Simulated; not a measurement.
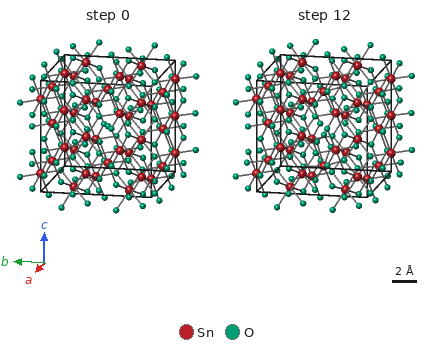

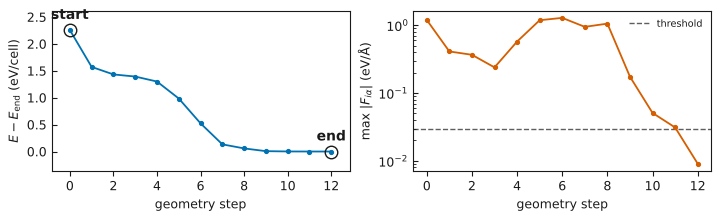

First and last geometry of a relaxation of a defect cell of composition Sn23O49, with the history of the run. The picture is a ball-and-stick view of the cell of the calculation (origin shifted), seen from a free direction.

Level of theory: DFT, PBEsol, PAW, plane waves. Set-up: plane-wave cutoff 420 eV; k-point mesh 1 × 1 × 1; mesh shifted by (0.25, 0.25, 0.25); collinear spin; atoms relaxed in a fixed cell; force threshold 0.03 eV/Å; at most 80 steps.

Question: What do the curves and the structures tell?

Answer: It converged. Over 12 geometry steps the energy falls by 2.258 eV per cell of the calculation. The largest force component goes from 1.2 to 0.0091 eV/Å. The largest move is that of an O atom, 0.74 Å along −c. By element the largest moves are O 0.74 Å, Sn 0.26 Å. The cell doesn't change. Near-neighbour distances that change, for instance: O–O 2.095 → 1.369 Å, O–O 2.046 → 1.371 Å, O–Sn 2.050 → 2.395 Å, O–Sn 2.086 → 2.388 Å. New bonds form, among them: O–O (2.05 → 1.37 Å), O–O (2.10 → 1.37 Å). Bond angles that change, for instance: O–Sn–O 78.5° → 60.1°, Sn–O–Sn 131.1° → 120.3°, O–Sn–O 177.7° → 167.1°. The program noted that the starting moments weren't kept. The run took 14 s on 1 × NVIDIA GB200 with 8 threads of Arm Neoverse-V2, peak memory 2 GiB.

```csv
step,"E − E(0), meV/atom","largest force component, eV/Å"
0,0.00,1.1942
1,-9.52,0.4101
2,-11.46,0.3661
3,-12.01,0.2388
4,-13.30,0.5738
5,-17.68,1.1835
6,-24.09,1.2814
7,-29.51,0.9450
8,-30.56,1.0539
9,-31.27,0.1739
10,-31.35,0.0509
11,-31.36,0.0311
12,-31.37,0.0091
```
